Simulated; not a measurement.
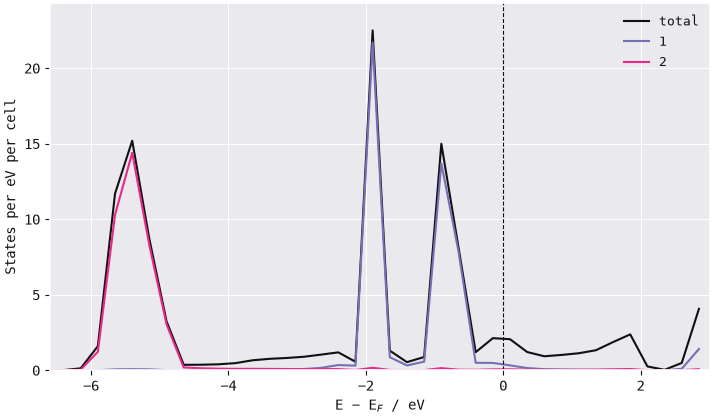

Density of states. Energies are counted from the Fermi level. The partial curves are projected on Löwdin-orthogonalised atomic shells.

The material is ErAg, space group P1 (No. 1), 2 atoms in the cell, a cell with substituted atoms.

Level of theory: DFT with r2SCAN, PAW plane waves, Ueff = 4.03 eV on Er f, no spin polarisation, 5×5×5 k mesh, 500 eV cutoff, cold smearing of 0.022 eV.

Assign each number in the legend. The candidates: Ag 4d, Er 4f.

1 is Er 4f; 2 is Ag 4d.

What is the density of states at the Fermi level?

It is a metal. The density of states at the Fermi level is about 2.1 per eV and cell (mean within 0.25 eV), or 1 per atom.

The open f shell carries no moment in this run, so this isn't likely the ground state. This magnetic state lies 1866 meV an atom above the lowest one found. The structure was built from a prototype or by substitution, so it need not be a known phase. The atoms aren't at rest in this cell (largest force 1.1 eV/Å), so the relaxed material can differ. Spin-orbit coupling is left out, which matters for Er.

The run behind this (2 atoms in its input) took 98 s on one thread (processor not recorded). The program was a development build.
